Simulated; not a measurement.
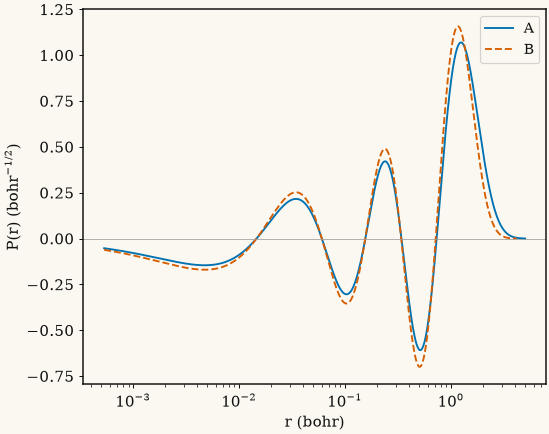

Two charge states of americium were computed: Am¹⁴⁺ in [Xe] 4f14 5d9 6s2 6p2 (5d3/2: 4, 5d5/2: 5, 6p1/2: 2); Am⁶⁺ in [Xe] 4f14 5d10 5f4 6s2 6p5 (5f5/2: 4, 6p1/2: 2, 6p3/2: 3). The calculation used the in-house radial solver at this level: Dirac Kohn-Sham, PBE, spin-unpolarised, spherical densities, finite nucleus.

The plot shows P(r) = r R(r) of the 6s orbital in both runs (large components where relativistic).

**Assign A and B.**

A is Am⁶⁺ in [Xe] 4f14 5d10 5f4 6s2 6p5 (5f5/2: 4, 6p1/2: 2, 6p3/2: 3) (⟨r⟩ = 1.32 bohr, eigenvalue −121.3 eV); B is Am¹⁴⁺ in [Xe] 4f14 5d9 6s2 6p2 (5d3/2: 4, 5d5/2: 5, 6p1/2: 2) (⟨r⟩ = 1.18 bohr, eigenvalue −264.8 eV). Fewer electrons screen less, so the orbital shrinks.

Of two timed runs behind this, the shorter took 0.23 s of wall time and the longer 0.24 s, on one thread (processor not recorded).
